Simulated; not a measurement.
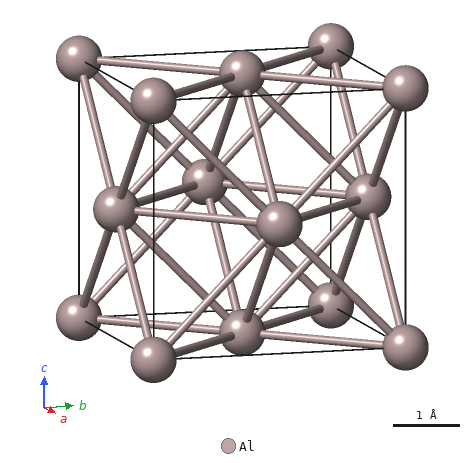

Ball-and-stick representation of a periodic structure, projected slightly off an axis. The wireframe shows the conventional unit cell.

Al, space group Fm-3m (No. 225), a = 4.01 Å, b = 4.01 Å, c = 4.01 Å, α = 90.00°, β = 90.00°, γ = 90.00°.

Results below were computed with DFT r2SCAN, scalar-relativistic, plane waves, PAW; the settings were an energy cutoff of 600 eV, k-points about 0.15 Å⁻¹ apart, Gaussian smearing of 0.05 eV, no spin polarisation.

### Is it conducting or gapped at this level?

A metal: bands cross the Fermi level.

### What is the pressure at this volume?

The computed pressure is -1.5 GPa (stretched: it would shrink).

The structure comes from the standard structure of this element. The cell was then strained or its atoms displaced on purpose. It was run through an electronic-structure code as a DFT input.

Cost: a run of the r2SCAN single point behind this took 1.2 s on 8 threads (processor not recorded). The program was a development build.
